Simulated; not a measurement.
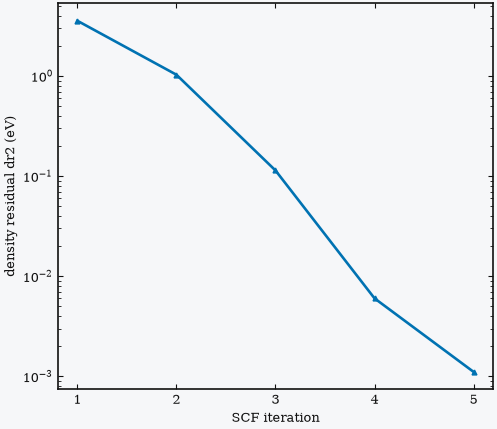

The plot shows the SCF iterations of a calculation: density residual dr2.

Nb₂C₃ (5 atoms in the cell), run with an electronic-structure code.

```
crystal:
  lattice:
    - [3.8294897576, 0.0, 0.0]
    - [0.0, 3.8294897576, 0.0]
    - [0.0, 0.0, 3.9419569514]
  atoms:
    - { symbol: Nb, position: [0.0, 0.0, 0.0] }
    - { symbol: Nb, position: [0.5, 0.5, 0.0] }
    - { symbol: C, position: [0.0, 0.5, 0.5] }
    - { symbol: C, position: [0.5, 0.0, 0.5] }
    - { symbol: C, position: [0.0, 0.0, 0.5] }
basis:
  ecutwfc: "700 eV"
kpoints:
  mp_grid: { grid: [10, 10, 10] }
hamiltonian:
  xc: pbe
  pseudopotentials: { kind: paw_fr }
scf:
  occupations: { method: gaussian, width: 0.1 }
  convergence: { dr2_threshold: 0.0001 }
output:
  forces: true
  eigenvalues: true
  stress: true
magnetization:
  noncollinear: true
  spin_orbit: true
```

Launched with:
```bash
dft run input.yaml --threads 1 --pin off --max-ram 2560MiB --backend cpu --events-out ev --progress --plain --runs-dir out
```

> Was self-consistency reached?

It was still iterating, at step 5, when the time limit ended it. The residual is still falling at the last step (down to 1.1 × 10⁻³). From the first spectrum the program read the system as a metal and chose the Kerker preconditioner.

> Read the residual at the first and at the last step drawn.

It starts near 4 and ends near 1.1 × 10⁻³ eV.

Cost: the run behind this (5 atoms in its input) was stopped at its time limit after 58 s of wall time on one thread of AMD EPYC (Zen 3), with a peak memory of 1.1 GiB. The host was shared with other jobs. The program was a development build.
